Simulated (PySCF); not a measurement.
## Electronic structure of CHNZn (zinc hydride isocyanide) in real space

```csv
atom,x (Å),y (Å),z (Å)
C,-1.9696,0.5851,0.9960
N,-0.8852,0.2428,0.6840
Zn,0.7936,-0.3117,0.1890
H,2.1814,-0.7695,-0.2196
```

Geometry: PBE0-D3(BJ)/def2-SVP.

Method: PySCF 2.14.0, CAM-B3LYP/def2-SVPD, SCF density, gas phase.

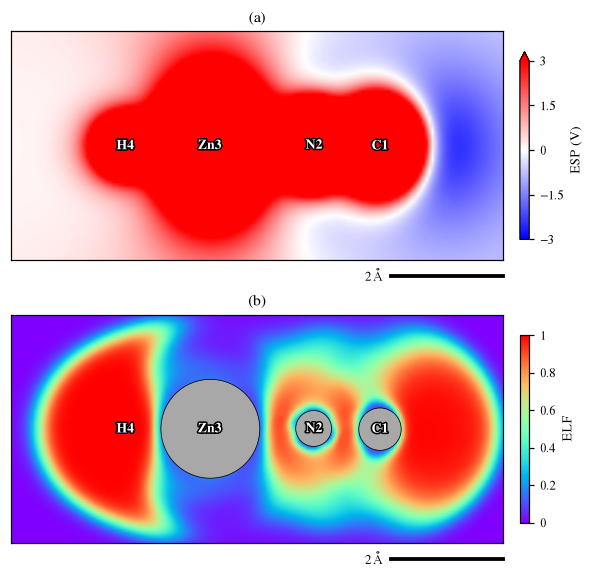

Figure 1. (a) electrostatic potential; (b) ELF on a plane that holds the molecular axis. Grey discs cover the atomic cores in the ELF map.

> Describe what can be read from this map.

The section cuts through C, N, Zn and H sites. C–N (1.18 Å): the ELF peaks at about 0.90 between the atoms; a multiple bond. Zn–N (1.84 Å): the ELF peaks at about 0.90 in the valence shell of N, 0.6 Å from its nucleus, and is about 0.20 at the midpoint. Zn–H (1.52 Å): the ELF climbs to about 1 towards the hydrogen. The ELF also peaks beside C1, away from the bonds: lone-pair regions. In this plane, outside the dense part of the molecule, the potential is most negative (−2.4 V) near C1.

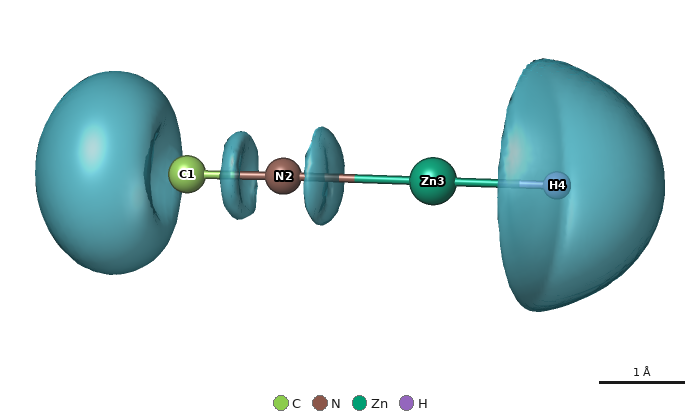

Figure 2. Isosurface of the ELF at 0.85 (cyan), seen from one side. Core shells and regions of very low density are left out.

> Where are the electrons localised?

The surface consists of one region between bonded C–N atoms (shared pairs), one region around a hydrogen nucleus, one lobe of the valence shell of N pointing towards Zn and one lobe on C, pointing away from the bonds (lone pairs).

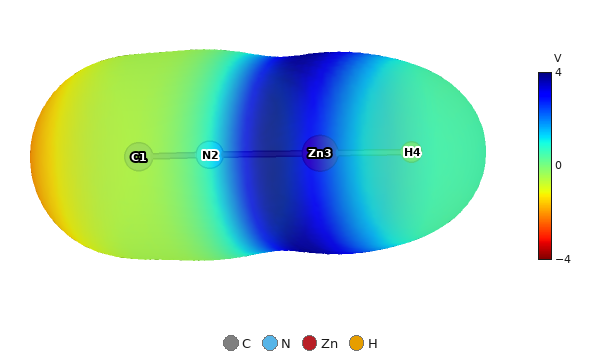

Figure 3. The electrostatic potential painted on the density surface at 0.004 e/bohr³, seen at a tilt; the colour scale runs from red (negative) to blue (positive).

> Which sites attract a positive test charge, and which a negative one?

A positive charge is drawn to the negative regions and a negative charge to the positive ones. The most negative region (about −2.2 V) lies over C1, the most positive (about +3.9 V) over Zn3.

> What dipole moment does the calculation give?

Its dipole moment is 3.78 D.

Timing: the TDDFT CAM-B3LYP/def2-SVPD run behind this (4 atoms in its input) took 11 s on one thread of Arm Neoverse V1, with a peak memory of 0.39 GiB. The host was shared with other jobs, which can slow a run.
